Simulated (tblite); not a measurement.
# Geometry relaxation of C7H9F

The run: geometry relaxation of C7H9F. Method and program: GFN2-xTB geometry optimisation, gas phase (tblite 0.8.0).

It belongs to a series of runs on one base structure; here: H2 added to a C-C multiple bond.

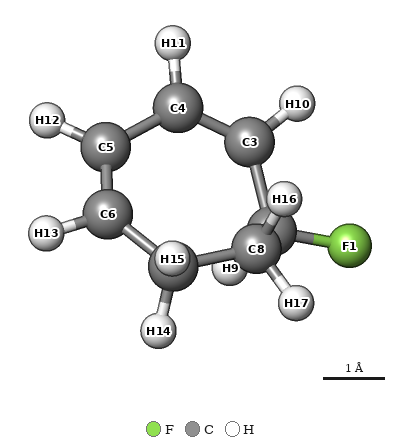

*The structure as given in the input (ball-and-stick view, seen at a tilt; atoms are numbered from 1 in the order of the input).*

Bond lengths as drawn: C–C 1.33 to 1.53 Å, C–F 1.37 Å and C–H 1.08 to 1.14 Å.

## Results in brief

- outcome: converged
- total energy: −660.3847 eV
- hardware: 1 CPU thread, shared host
- wall time: 0.68 s
- peak memory: 0.18 GiB

## Input
```
{"job": {"kind": "relax", "xc": "GFN2-xTB", "basis": "xTB"}, "charge": 0, "multiplicity": 1}
F     -0.473900    -1.998200    -1.979300
C     -0.207300    -0.899800    -1.200100
C      1.174200    -1.018800    -0.563500
C      1.765800    -0.114900     0.212600
C      1.217700     1.172600     0.662000
C     -0.081800     1.438600     0.745900
C     -1.294400     0.662400     0.491100
C     -1.144700    -0.687100    -0.065600
H     -0.211000    -0.007300    -1.839000
H      1.717000    -1.930400    -0.782800
H      2.751800    -0.360500     0.584900
H      1.923200     1.955600     0.913800
H     -0.269100     2.469600     1.101400
H     -2.001400     1.250500    -0.118900
H     -1.785900     0.543600     1.508900
H     -0.930600    -1.432800     0.763900
H     -2.156600    -1.031300    -0.444900
```

The first line tells a small driver script what to run in tblite; the rest is the geometry in Å.

Launch command:
```bash
OMP_NUM_THREADS=1 python <driver script> task.json out
```

## The program's output
```
step      E/eV     max force
  0    -659.95729    4.165
  1    -660.24506    0.721
  2    -660.27636    0.495
  3    -660.30605    0.343
  4    -660.32131    0.234
  5    -660.32857    0.198
  6    -660.33373    0.190
  7    -660.33866    0.222
  8    -660.34214    0.163
  9    -660.34406    0.085
 10    -660.34529    0.090
 11    -660.34682    0.099
 12    -660.34895    0.146
 13    -660.35135    0.149
 14    -660.35341    0.108
 15    -660.35508    0.102
 16    -660.35671    0.099
 17    -660.35830    0.096
 18    -660.35952    0.088
 19    -660.36032    0.065
 20    -660.36100    0.082
 21    -660.36182    0.081
 22    -660.36277    0.078
 23    -660.36371    0.084
 24    -660.36459    0.081
 25    -660.36558    0.075
 26    -660.36679    0.082
 27    -660.36806    0.092
 28    -660.36927    0.087
 29    -660.37048    0.086
 30    -660.37169    0.086
 31    -660.37278    0.069
 32    -660.37356    0.078
 33    -660.37409    0.073
 34    -660.37458    0.062
 35    -660.37510    0.061
 36    -660.37554    0.060
 37    -660.37583    0.060
 38    -660.37611    0.048
 39    -660.37649    0.048
 40    -660.37697    0.067
 41    -660.37740    0.063
 42    -660.37771    0.046
 43    -660.37799    0.051
 44    -660.37835    0.046
 45    -660.37878    0.041
 46    -660.37918    0.049
 47    -660.37951    0.050
 48    -660.37983    0.058
 49    -660.38026    0.059
 50    -660.38079    0.065
 51    -660.38139    0.075
 52    -660.38203    0.086
 53    -660.38271    0.072
 54    -660.38329    0.048
 55    -660.38361    0.029
 56    -660.38376    0.029
 57    -660.38387    0.030
 58    -660.38398    0.026
 59    -660.38409    0.022
 60    -660.38419    0.019
 61    -660.38424    0.015
 62    -660.38429    0.013
 63    -660.38433    0.015
 64    -660.38438    0.016
 65    -660.38443    0.015
 66    -660.38449    0.016
 67    -660.38454    0.016
 68    -660.38457    0.015
 69    -660.38460    0.013
 70    -660.38463    0.012
 71    -660.38466    0.011
 72    -660.38467    0.006
```

## Trajectory as extended XYZ (Å, eV, eV/Å), 6 of the 73 frames kept, from step=0 to step=72
```
17
Properties=species:S:1:pos:R:3:forces:R:3 step=0 energy=-659.95729
F    -0.4739   -1.9982   -1.9793   -0.1810   0.1100   0.2250
C    -0.2073   -0.8998   -1.2001    2.2210   0.8510   0.3630
C     1.1742   -1.0188   -0.5635    0.0480  -0.2300  -0.6310
C     1.7658   -0.1149    0.2126   -0.1130   0.4020   0.2800
C     1.2177    1.1726    0.6620    0.1340  -1.0680  -0.6060
C    -0.0818    1.4386    0.7459    0.6880   1.9580   0.3230
C    -1.2944    0.6624    0.4911   -1.1120   0.8550   1.3140
C    -1.1447   -0.6871   -0.0656   -2.3780  -3.3840   0.4870
H    -0.2110   -0.0073   -1.8390   -0.1150  -0.0960  -0.3290
H     1.7170   -1.9304   -0.7828   -0.1770  -0.0090  -0.0760
H     2.7518   -0.3605    0.5849    0.0500   0.1300  -0.0160
H     1.9232    1.9556    0.9138    0.0250  -0.2690   0.0760
H    -0.2691    2.4696    1.1014   -0.2990  -0.5210  -0.1660
H    -2.0014    1.2505   -0.1189    0.2950   0.0450   0.1470
H    -1.7859    0.5436    1.5089    0.1980   0.2020  -0.9310
H    -0.9306   -1.4328    0.7639    0.1050   0.6970  -0.8150
H    -2.1566   -1.0313   -0.4449    0.6120   0.3260   0.3550
17
Properties=species:S:1:pos:R:3:forces:R:3 step=14 energy=-660.35341
F    -0.4592   -1.9513   -1.9332   -0.0200  -0.0180  -0.0430
C    -0.1554   -0.8572   -1.1415   -0.0300   0.0040  -0.0010
C     1.2188   -1.0235   -0.5888   -0.0090  -0.0260   0.0200
C     1.7858   -0.1360    0.2237    0.0400  -0.0130  -0.0300
C     1.2048    1.1185    0.6494   -0.0270   0.0180  -0.0290
C    -0.0806    1.4581    0.7421   -0.0360   0.0520  -0.0440
C    -1.3308    0.6693    0.5171   -0.0490   0.0080   0.0160
C    -1.1993   -0.7503   -0.0276   -0.0270   0.0060   0.0500
H    -0.2152    0.0160   -1.8043   -0.0180   0.0560  -0.0240
H     1.7110   -1.9417   -0.8684    0.0790   0.0100   0.0000
H     2.7941   -0.3036    0.5714    0.0720  -0.0800  -0.0070
H     1.9364    1.8705    0.9207   -0.0080  -0.0080   0.0500
H    -0.2966    2.4688    1.0664   -0.0220   0.0390   0.0400
H    -1.9780    1.2578   -0.1420    0.0580   0.0090  -0.0770
H    -1.8588    0.6246    1.4768    0.0040  -0.0460  -0.0090
H    -0.9201   -1.4452    0.7665   -0.0430   0.0230   0.0110
H    -2.1639   -1.0629   -0.4381    0.0370  -0.0330   0.0780
17
Properties=species:S:1:pos:R:3:forces:R:3 step=29 energy=-660.37048
F    -0.4909   -1.9318   -1.9567    0.0200   0.0280   0.0630
C    -0.1718   -0.8635   -1.1356   -0.0150   0.0340   0.0470
C     1.2168   -1.0235   -0.6116    0.0110   0.0210  -0.0290
C     1.7870   -0.1412    0.2069   -0.0180   0.0040   0.0070
C     1.2003    1.0978    0.6746   -0.0430   0.0140  -0.0030
C    -0.0839    1.4552    0.7445   -0.0480  -0.0290   0.0590
C    -1.3381    0.6817    0.4752   -0.0130   0.0130  -0.0050
C    -1.1869   -0.7637    0.0103    0.0050   0.0560   0.0220
H    -0.2490    0.0352   -1.7662    0.0030  -0.0500  -0.0380
H     1.7385   -1.9148   -0.9234   -0.0100  -0.0210  -0.0190
H     2.8051   -0.3095    0.5307    0.0040  -0.0360  -0.0170
H     1.9328    1.8254    1.0056   -0.0260   0.0060  -0.0070
H    -0.3041    2.4556    1.1036    0.0470  -0.0210  -0.0030
H    -1.9208    1.2457   -0.2624    0.0130  -0.0140  -0.0020
H    -1.9277    0.6904    1.4003    0.0160  -0.0210  -0.0550
H    -0.8595   -1.3963    0.8386   -0.0220   0.0140  -0.0570
H    -2.1549   -1.1306   -0.3443    0.0770   0.0010   0.0390
17
Properties=species:S:1:pos:R:3:forces:R:3 step=43 energy=-660.37799
F    -0.5104   -1.9656   -1.9174    0.0110  -0.0090   0.0230
C    -0.1809   -0.8683   -1.1397    0.0150   0.0010  -0.0200
C     1.2188   -1.0103   -0.6420   -0.0050  -0.0010   0.0050
C     1.7811   -0.1414    0.1959   -0.0070   0.0020   0.0060
C     1.1898    1.0853    0.6968   -0.0030  -0.0260   0.0200
C    -0.0920    1.4489    0.7809    0.0150   0.0110  -0.0020
C    -1.3455    0.7002    0.4539    0.0290   0.0080  -0.0140
C    -1.1685   -0.7484    0.0256    0.0190  -0.0070  -0.0180
H    -0.2763    0.0023   -1.8045   -0.0080  -0.0020  -0.0140
H     1.7465   -1.8915   -0.9754   -0.0080   0.0170  -0.0020
H     2.8008   -0.3195    0.5124   -0.0090   0.0330  -0.0230
H     1.9235    1.8006    1.0526   -0.0220  -0.0140   0.0030
H    -0.2978    2.4403    1.1682    0.0060   0.0080   0.0160
H    -1.8753    1.2583   -0.3260   -0.0010  -0.0020  -0.0150
H    -1.9928    0.7218    1.3367    0.0230   0.0120   0.0130
H    -0.7982   -1.3428    0.8613   -0.0330  -0.0290   0.0250
H    -2.1298   -1.1577   -0.2892   -0.0230  -0.0020  -0.0030
17
Properties=species:S:1:pos:R:3:forces:R:3 step=58 energy=-660.38398
F    -0.5053   -2.0726   -1.8192   -0.0020  -0.0110  -0.0120
C    -0.1945   -0.9070   -1.1368   -0.0070  -0.0010   0.0110
C     1.2212   -0.9828   -0.6712    0.0040   0.0130  -0.0010
C     1.7827   -0.1195    0.1731   -0.0020   0.0000   0.0040
C     1.1903    1.0732    0.7437   -0.0080   0.0110   0.0100
C    -0.0878    1.4481    0.8225   -0.0160  -0.0060  -0.0040
C    -1.3351    0.7250    0.4278   -0.0180  -0.0140  -0.0010
C    -1.1740   -0.7342    0.0267   -0.0160  -0.0050   0.0140
H    -0.3280   -0.0982   -1.8697   -0.0020   0.0130  -0.0010
H     1.7815   -1.8221   -1.0551    0.0010  -0.0190   0.0100
H     2.8196   -0.2746    0.4398    0.0150   0.0030  -0.0140
H     1.9208    1.7582    1.1578    0.0130   0.0070  -0.0060
H    -0.2921    2.4180    1.2622    0.0020  -0.0090   0.0060
H    -1.8155    1.2817   -0.3847    0.0210   0.0150  -0.0030
H    -2.0246    0.7706    1.2776    0.0060  -0.0040  -0.0080
H    -0.8214   -1.3212    0.8766   -0.0050   0.0060  -0.0060
H    -2.1446   -1.1306   -0.2811    0.0130   0.0020  -0.0010
17
Properties=species:S:1:pos:R:3:forces:R:3 step=72 energy=-660.38467
F    -0.5048   -2.0830   -1.8106   -0.0040   0.0000   0.0050
C    -0.1972   -0.9129   -1.1332    0.0030  -0.0010  -0.0030
C     1.2204   -0.9812   -0.6718    0.0030   0.0010  -0.0030
C     1.7856   -0.1119    0.1640    0.0010  -0.0010   0.0010
C     1.1918    1.0747    0.7463   -0.0010   0.0000  -0.0010
C    -0.0878    1.4428    0.8347   -0.0020  -0.0020   0.0040
C    -1.3341    0.7267    0.4233   -0.0010  -0.0020  -0.0020
C    -1.1774   -0.7345    0.0285    0.0010   0.0000  -0.0060
H    -0.3332   -0.1082   -1.8709   -0.0010   0.0010   0.0050
H     1.7810   -1.8218   -1.0534    0.0020   0.0000   0.0020
H     2.8273   -0.2602    0.4169    0.0020  -0.0010   0.0000
H     1.9220    1.7577    1.1647    0.0000   0.0000  -0.0020
H    -0.2936    2.4047    1.2902   -0.0010   0.0000   0.0020
H    -1.7922    1.2881   -0.3988   -0.0010  -0.0030  -0.0050
H    -2.0385    0.7794    1.2596    0.0020   0.0020   0.0050
H    -0.8288   -1.3191    0.8815    0.0010   0.0030  -0.0030
H    -2.1475   -1.1294   -0.2809   -0.0030   0.0010   0.0000
```

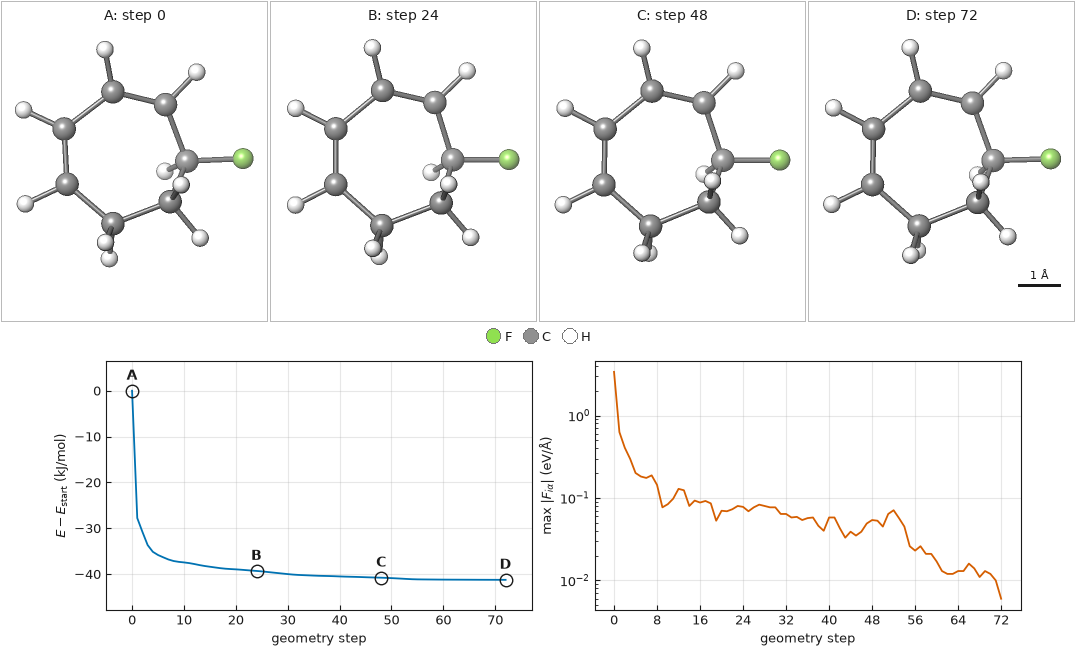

*Frames of the relaxation (ball-and-stick view, seen at a tilt) above the curves, on which the letters mark them (steps are counted from 0).*

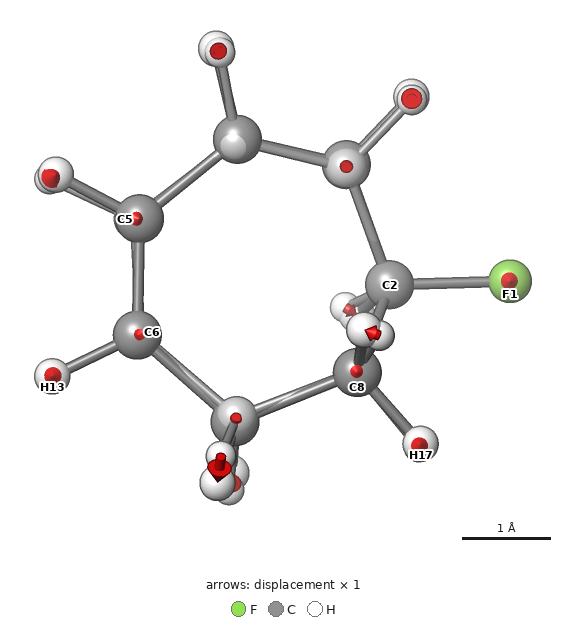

*Start (faint) and end (solid) with the displacements as red arrows, at true length (ball-and-stick view, seen at a tilt). The two geometries are laid on each other by the best rigid fit.*

Over 72 geometry steps the energy falls by 41.2 kJ/mol. Largest force component: 3.4 eV/Å at the start, 0.006 eV/Å at the end. The largest move after the best rigid fit is that of H15, 0.43 Å. By element the largest moves are H 0.43 Å, F 0.19 Å, C 0.13 Å. Among the contacts that change: C7–C8 1.467 → 1.522 Å, C2–C8 1.487 → 1.530 Å, C8–H17 1.134 → 1.092 Å, C7–H15 1.136 → 1.095 Å. Among the angles that change: C2–C8–C7 119.0° → 112.0°, C3–C2–C8 105.3° → 112.3°, C4–C5–C6 124.0° → 130.2°. (Atoms are counted from 1 in the order of the input.)

Hardware: one thread of Arm Neoverse N1. The machine was shared with other jobs.
